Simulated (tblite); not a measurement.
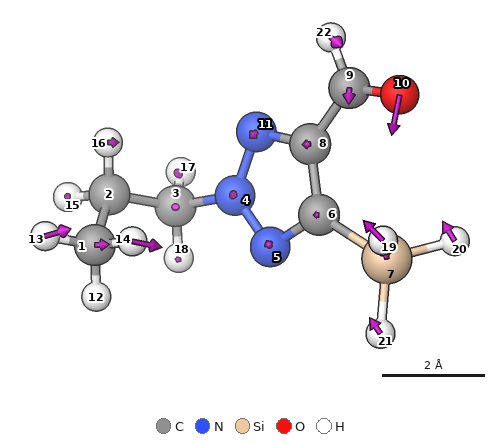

A relaxation of C₆H₁₁N₃OSi. The starting structure is drawn; purple arrows show the displacements, magnified 3 times. The two geometries are superimposed by the best rigid fit.

Style: ball-and-stick. Shown at a tilt.

These are results of GFN2-xTB geometry optimisation, gas phase (tblite), not measurements. 

### What happened in the run?

The atom that moves furthest after the best rigid fit is O10 (0.28 Å). By element the largest moves are O 0.28 Å, H 0.23 Å, C 0.12 Å, Si 0.09 Å, N 0.08 Å. Among the contacts that change: N4–N11 1.358 → 1.301 Å, Si7–H19 1.497 → 1.460 Å, C9–O10 1.238 → 1.211 Å, C3–N4 1.457 → 1.434 Å. Among the angles between lasting bonds that change: C9–C8–N11 120.0° → 127.4°, C6–C8–C9 130.8° → 124.2°, C6–Si7–H21 112.0° → 106.0°. Over 79 geometry steps the energy falls by 31.3 kJ/mol. Cost: 0.61 s on 1 thread of Arm Neoverse V2, on a shared host.
